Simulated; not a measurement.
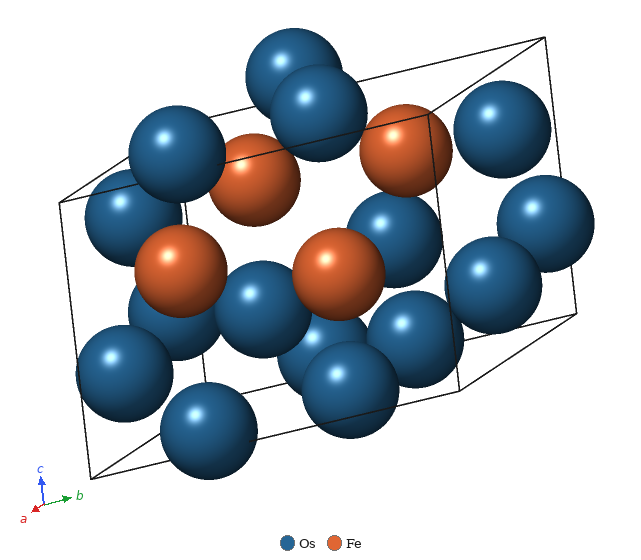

View slightly off an axis, drawn as a spheres-only model. One simulation cell is framed, with atoms on its boundary repeated.

```
CELL_PARAMETERS angstrom
5.49396 0.13650 0.55064
0.11014 6.59601 1.45960
0.98613 0.51884 4.99601
ATOMIC_POSITIONS crystal
Os 0.08643 0.97396 0.35722
Os 0.36180 0.97972 0.77323
Os 0.63647 0.59136 0.03290
Os 0.33357 0.28495 0.33664
Os 0.64863 0.00420 0.28252
Os 0.17245 0.62369 0.07530
Os 0.33612 0.65211 0.47392
Os 0.95677 0.31181 0.06336
Fe 0.40996 0.32513 0.81304
Fe 0.82609 0.65857 0.48237
Fe 0.91100 0.90165 0.87521
Fe 0.88684 0.26316 0.63690
```

Electronic-structure method: DFT, PAW plane waves, PBE. Parameters: a cutoff energy of 420 eV, k-point mesh 4×3×4, Fermi-Dirac smearing of 0.1 eV, no spin polarisation (a spin-restricted run, not always the ground state).

Q: Give the Bader charge of each element.

A: Fe +0.23 to +0.28 e; Os -0.15 to -0.09 e. Little charge moves, as in a metallic or covalent solid.

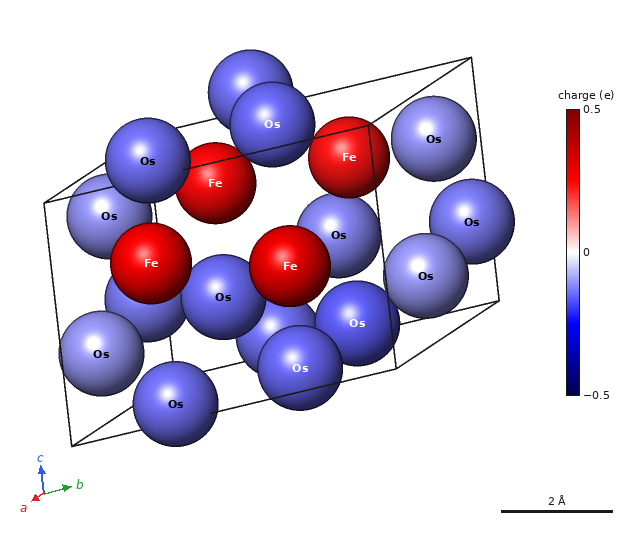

The atoms coloured by those charges.

Shown is a made-up disordered cell, as it stood before any relaxation. A calculation with the program used it as input.

At this level of theory the cell isn't at rest (force components up to 2.3 eV/Å), so its distances can differ from those at equilibrium, the more so the softer the solid.

Cost: the run behind this (12 atoms in its input) needed 3.4 min of wall time on 2 threads (processor not recorded). The program was a development build.
